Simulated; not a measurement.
# Single-point calculation of AlRu

- system: AlRu (slab, 8 atoms in the cell)
- method: DFT, PBE, norm-conserving pseudopotentials, the program's default files, scalar-relativistic, no spin polarisation

It belongs to a series of runs on one base structure; here: norm-conserving files. Figures and captions count atoms from 1; the log counts them from 0 in places.

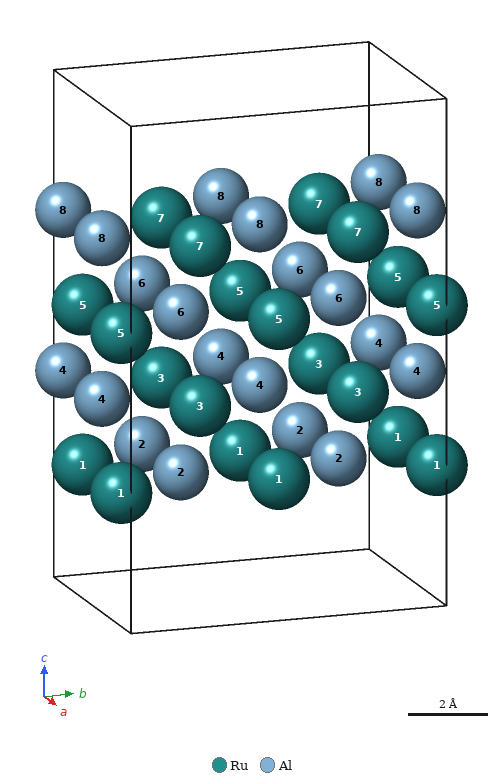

Fig. 1: The structure as given in the input (spheres-only view of the 2 × 2 repeat of the cell, with the vacuum cut short, seen slightly off an axis; atoms are numbered from 1 in the order of the input).

**The input**
```yaml
crystal:
  lattice:
    - [3.004356964, 0.0, 0.0]
    - [0.0, 4.2488023647, 0.0]
    - [0.0, 0.0, 22.3732]
  atoms:
    - { symbol: Ru, position: [0.75, 0.0, 0.3588828326] }
    - { symbol: Al, position: [0.25, 0.5, 0.3582529249] }
    - { symbol: Ru, position: [0.75, 0.5, 0.4530463199] }
    - { symbol: Al, position: [0.25, 0.0, 0.4529475953] }
    - { symbol: Ru, position: [0.75, 0.0, 0.546953659] }
    - { symbol: Al, position: [0.25, 0.5, 0.5470523723] }
    - { symbol: Ru, position: [0.75, 0.5, 0.6411171548] }
    - { symbol: Al, position: [0.25, 0.0, 0.6417471402] }
kpoints:
  mp_grid: { grid: [12, 9, 1] }
scf:
  occupations: { method: fermi_dirac, width: 0.1 }
hamiltonian:
  xc: pbe
  pseudopotentials: { kind: nc }
output:
  forces: true
  stress: true
  eigenvalues: true
efield:
  axis: 3
  amplitude: 0
  dipole_correction: true
```

Launch command:
```bash
dft run input.yaml --threads 3 --pin off --max-ram 8192MiB --backend cpu --events-out ev --progress --plain --runs-dir out
```

**What the program printed**
```
Engine: dft, aarch64-unknown-linux-gnu
Pseudopotentials: kind: nc
Pseudopotential: Ru, nc, valence charge 16, recommended cutoff 1142.878222 eV (normal), Ru.nc.paw
Pseudopotential: Al, nc, valence charge 3, recommended cutoff 544.227725 eV (normal), Al.nc.paw
Functional definition: PBE
  parameter kappa = 0.804
  parameter beta = 0.06672455060314922
  exchange = pbe_x(kappa = kappa, mu = beta*pi^2/3)
  correlation = pbe_c(beta = beta)
Crystal: 8 atoms, lattice volume = 285.592 Å³
Basis set: ecut = 1142.878222 eV, 25117 PW (Γ), exchange–correlation on 72×96×500 points (8 copies of the dense FFT grid, shifted against one another)
Bands: 46, of which v1, the nominal top of the filled ones, is band 38 counted from 1 (37 counted from 0)
Symmetry: 4 space group operations
k-points: 35 of 108
Non-local potential: Ru, projectors of the file, l = 0: 2, l = 1: 2, l = 2: 2
Non-local potential: Al, projectors of the file, l = 0: 2, l = 1: 2, l = 2: 2
Initial density: superposition of atomic densities (neutral atoms: chi_scale 0, normalization atom)
Initial wavefunctions: pseudopotential atomic-orbital guess
Functional: x = pbe(κ = 0.804, μ = 0.2195149727645171), c = pbe(β = 0.06672455060314922)
SCF iter   1: F=—  HF=-11677.051256 eV  |F-HF|=—  |Δ(HF+E_count)|=         —  Δρ=6.02e-2  dr2=2.85e1  ethr=3.10e-3  p=-0.000 e·Å  D=-3.25e-13 V/Å  ΔV_dip=0.00 eV  dr2_dipole=3.76e-6  V_vac-E_F(+/−)=7.21/7.21 eV  ⟨swp⟩=13.5  Hψ=10450  notcnv=0
efield: sawtooth ramp at fractional position 0.9500 (placed from the atoms, in the widest stretch of the axis that holds none; the zero of the levels goes with the place), width 0.1000; the density the first Hamiltonian is built on has a dipole p = -0.000 e·Å; the dipole correction subtracts the counter field D = -3.25e-13 V/Å, which shifts the + side's vacuum level by +0.00 eV against the − side's; the planar-averaged density in the ramp window peaks in size at 7.9e-8 e/Å³
preconditioner: auto → LDOS  [metal: Δε(μ)=0.016 eV  Ē_g=5.386 eV  σ=0.100 eV  W_gap=0.04  n_scr=46 (ndim 8)  ℏωp=14.6 eV  f_vac=0.527  D(μ)=6.18/eV (n_scr^D=32)  β→1.0]
SCF iter   2: F=—  HF=-11673.404087 eV  |F-HF|=—  |Δ(HF+E_count)|=    3.65e0  Δρ=1.77e-2  dr2=1.86e0  ethr=3.10e-3  p=-0.000 e·Å  D=-1.08e-4 V/Å  ΔV_dip=0.00 eV  dr2_dipole=4.58e-7  V_vac-E_F(+/−)=4.79/4.79 eV  ⟨swp⟩=5.9  Hψ=5032  notcnv=0  defer=1
SCF iter   3: F=—  HF=-11673.135963 eV  |F-HF|=—  |Δ(HF+E_count)|=   2.68e-1  Δρ=4.52e-3  dr2=1.62e-1  ethr=2.45e-3  p=-0.000 e·Å  D=-1.31e-5 V/Å  ΔV_dip=0.00 eV  dr2_dipole=1.63e-8  V_vac-E_F(+/−)=4.92/4.92 eV  ⟨swp⟩=3.3  Hψ=2856  notcnv=0  defer=3
SCF iter   4: F=—  HF=-11673.122408 eV  |F-HF|=—  |Δ(HF+E_count)|=   1.36e-2  Δρ=1.09e-3  dr2=5.60e-3  ethr=2.13e-4  p=-0.000 e·Å  D=-5.77e-6 V/Å  ΔV_dip=0.00 eV  dr2_dipole=4.53e-8  V_vac-E_F(+/−)=4.74/4.74 eV  ⟨swp⟩=2.4  Hψ=2466  notcnv=0  defer=2
SCF iter   5: F=—  HF=-11673.122486 eV  |F-HF|=—  |Δ(HF+E_count)|=   7.77e-5  Δρ=2.58e-4  dr2=1.44e-4  ethr=7.37e-6  p=-0.000 e·Å  D=-1.33e-6 V/Å  ΔV_dip=0.00 eV  dr2_dipole=1.02e-10  V_vac-E_F(+/−)=4.71/4.71 eV  ⟨swp⟩=3.6  Hψ=3825  notcnv=0  defer=2
SCF iter   6: F=—  HF=-11673.122472 eV  |F-HF|=—  |Δ(HF+E_count)|=   1.37e-5  Δρ=6.25e-5  dr2=1.93e-5  ethr=1.90e-7  p=-0.000 e·Å  D=-6.37e-7 V/Å  ΔV_dip=0.00 eV  dr2_dipole=7.68e-12  V_vac-E_F(+/−)=4.71/4.71 eV  ⟨swp⟩=2.9  Hψ=3350  notcnv=0  defer=2
SCF iter   7: F=—  HF=-11673.122495 eV  |F-HF|=—  |Δ(HF+E_count)|=   2.27e-5  Δρ=1.25e-5  dr2=1.36e-6  ethr=2.54e-8  p=-0.000 e·Å  D=-7.84e-8 V/Å  ΔV_dip=0.00 eV  dr2_dipole=8.35e-12  V_vac-E_F(+/−)=4.70/4.70 eV  ⟨swp⟩=2.5  Hψ=2721  notcnv=0  defer=2
SCF iter   8: F=-11673.122495 eV  HF=-11673.122495 eV  |F-HF|=7.72e-8  |Δ(HF+E_count)|=   9.02e-8  Δρ=4.75e-6  dr2=9.05e-8  ethr=1.32e-10  p=-0.000 e·Å  D=-3.81e-8 V/Å  ΔV_dip=0.00 eV  dr2_dipole=1.46e-16  V_vac-E_F(+/−)=4.70/4.70 eV  ⟨swp⟩=17.6  Hψ=12253  notcnv=0
SCF 1 converged in 8 iterations: F = -11673.122495 eV  dr2 = 9.05e-8
```

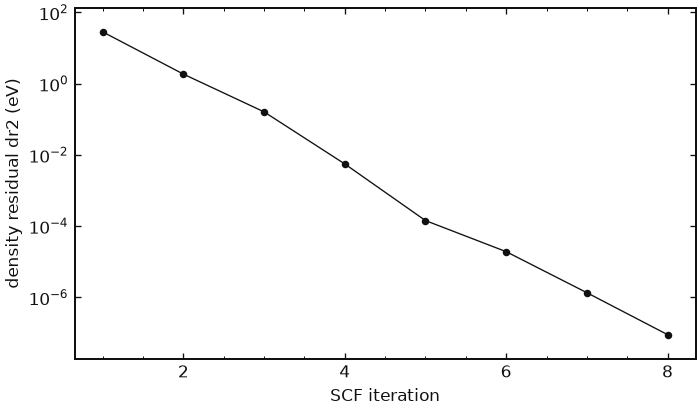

Fig. 2: Convergence of the self-consistent field: density residual dr2 against the SCF iteration. The residual falls at every step.

```
SCF converged after 8 iterations
Free energy (F): -11673.122495 eV
Harris-Foulkes:  -11673.122495 eV  (|F-HF|=7.72e-8)
Internal energy: -11672.892012 eV  (E = F + TS)
E sigma→0 (E₀):  -11673.007253 eV
Entropy (-TS):   -0.230483 eV (-28.810 meV/atom)
Fermi energy:    3.247015 eV
Dipole field:    D = -0.000000 V/Å  (p = -0.000000 e·Å, saw-weighted, corrected)
Work function:   Φ+ = 4.7031 eV   Φ− = 4.7031 eV
Levels:          The Fermi level and band energies are counted from a zero that moves with the ramp; work functions are not
--- Per-component energies (eV) ---
  E_band       = -1448.978695
  E_kinetic    = 3666.908182
  E_local      = -69485.441983  (includes V_loc(G=0)·N_el)
  E_nonlocal   = 1288.691317
  E_hartree    = 32365.758003
  E_xc         = -2398.323414
  E_vxc        = -1650.604449  (∫ρ·V_xc dr)
  E_efield     = 0.000000  (sawtooth field / dipole correction)
  E_vefield    = -0.000000  (∫n·V_field dr)
  E_ewald      = 22889.515883
  E_smearing   = -0.230483  (= −TS)
  E_closure    = 0.000000  (closes the sum)
  Σ components = -11673.122495   (vs F -11673.122495, Δ=0.00e0)
--- Forces (eV/Å), atoms counted from 1 ---
  atom   1  Ru     0.00000000     0.00000000     0.00317369
  atom   2  Al    -0.00000000     0.00000000    -0.00981687
  atom   3  Ru     0.00000000     0.00000000     0.01052253
  atom   4  Al    -0.00000000     0.00000000    -0.00484433
  atom   5  Ru    -0.00000000     0.00000000    -0.01051516
  atom   6  Al     0.00000000     0.00000000     0.00484847
  atom   7  Ru    -0.00000000     0.00000000    -0.00317568
  atom   8  Al     0.00000000     0.00000000     0.00980704
  max |Σ_I F_I| component: 3.11e-7 eV/Å
--- Stress (GPa, compression-positive) ---
       -2.328666       0.000000      -0.000000
        0.000000      -2.929729       0.000000
       -0.000000       0.000000       0.016960
  P = ⅓ Tr σ = -1.7471 GPa (-17.471 kbar)
--- Band table (eV; the first three rows and the last of 35) ---
  k-point 0: bands = ["-68.6536", "-68.6380", "-68.4868", "-68.4868", "-38.7622", "-38.7528", "-38.6728", "-38.6695", "-38.5944", "-38.5764", "-38.5235", "-38.5165", "-38.4732", "-38.4731", "-38.4724", "-38.4689", "-5.9584", "-4.7135", "-3.1905", "-2.6384", "-0.2648", "-0.1892", "-0.1335", "0.0833", "0.4065", "0.4606", "1.2592", "1.7668", "1.9691", "2.1200", "2.1582", "2.4257", "2.5028", "2.5398", "2.5777", "3.0248", "3.0905", "3.1620", "3.2800", "3.2918", "3.3820", "3.4527", "5.6201", "7.0738", "7.5441", "7.6134"]
  k-point 1: bands = ["-68.6531", "-68.6384", "-68.4869", "-68.4868", "-38.7647", "-38.7547", "-38.6735", "-38.6679", "-38.5938", "-38.5768", "-38.5210", "-38.5179", "-38.4733", "-38.4732", "-38.4710", "-38.4699", "-5.8436", "-4.6036", "-3.0816", "-2.5763", "-0.3739", "-0.3727", "-0.1436", "-0.0279", "0.3651", "0.5662", "1.2328", "1.7431", "1.9556", "2.0718", "2.0999", "2.2553", "2.4768", "2.5245", "2.5881", "3.0219", "3.0293", "3.0835", "3.3605", "3.3875", "3.4148", "3.4403", "5.4529", "6.5042", "7.6059", "7.7048"]
  k-point 2: bands = ["-68.6516", "-68.6396", "-68.4869", "-68.4869", "-38.7702", "-38.7602", "-38.6740", "-38.6652", "-38.5921", "-38.5782", "-38.5200", "-38.5156", "-38.4735", "-38.4734", "-38.4721", "-38.4683", "-5.5058", "-4.2810", "-2.7650", "-2.4889", "-0.8405", "-0.7956", "-0.2104", "-0.0013", "0.3674", "0.6579", "1.1064", "1.5556", "1.8783", "1.9648", "1.9791", "2.0251", "2.3996", "2.4147", "2.5821", "2.6918", "2.9607", "3.2104", "3.3910", "3.4490", "3.4715", "3.6126", "5.3986", "5.8445", "6.9962", "7.9555"]
  k-point 34: bands = ["-68.6323", "-68.6296", "-68.4730", "-68.4730", "-38.7787", "-38.7744", "-38.7527", "-38.7500", "-38.6594", "-38.6593", "-38.6499", "-38.6465", "-38.4992", "-38.4957", "-38.4507", "-38.4483", "-2.5815", "-2.5683", "-1.9465", "-1.8634", "-0.4941", "-0.1470", "0.2759", "0.3596", "0.6302", "0.7515", "1.2651", "1.5741", "1.5815", "1.7252", "1.8028", "1.9302", "2.4083", "2.5774", "2.7735", "2.8719", "2.9606", "3.1220", "3.6557", "4.0733", "4.4085", "4.6404", "5.3061", "5.3218", "6.7368", "6.7578"]
```

**Results in brief**

```csv
quantity,value
outcome,converged
electrons treated,76
free energy,−11673.1225 eV
Fermi energy,3.247 eV
largest force (length of the vector),0.011 eV/Å
hardware,"3 threads of Arm Neoverse V1, 24 GiB of memory available, shared host"
wall time,82 s (CPU time 4 min)
peak memory,1.8 GiB
```
